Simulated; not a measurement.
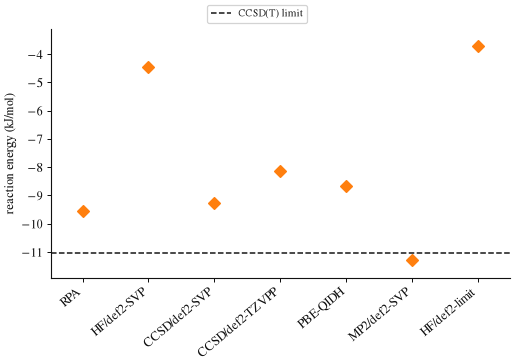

Electronic reaction energy of SiNH₃O (N[Si]O) [singlet] + CH₄O (CO) → CH₅NOSi (CO[Si]N) [singlet] + H₂O (O) (SMILES in brackets) at several levels (functionals in def2-TZVPP unless a basis is named), isolated molecules at PBE0-D4 triple-zeta geometries, minima by their frequencies, no zero-point or thermal terms. The line is frozen-core CCSD(T) at the basis limit (MP2 extrapolated from triple and quadruple zeta, plus CCSD(T) less MP2 in a smaller set). RPA and PBE-QIDH hold a correlation term that converges slowly with the basis, so part of the distance to the limit is basis error. No dispersion term is added to PBE-QIDH. The distance of HF/def2-SVP, CCSD/def2-SVP, CCSD/def2-TZVPP and MP2/def2-SVP to the limit includes basis error.

Q: What range do the values span, the line included?

A: From −11.3 kJ/mol (MP2/def2-SVP) to −3.7 kJ/mol (HF/def2-limit).

Q: Give the values.

A:
```csv
level,kJ/mol,less CCSD(T) limit
RPA,−9.6,1.5
HF/def2-SVP,−4.4,6.6
CCSD/def2-SVP,−9.3,1.7
CCSD/def2-TZVPP,−8.1,2.9
PBE-QIDH,−8.7,2.4
MP2/def2-SVP,−11.3,−0.3
HF/def2-limit,−3.7,7.3
CCSD(T) limit,−11.0,0.0
```

Caveats: one conformer of each flexible molecule.
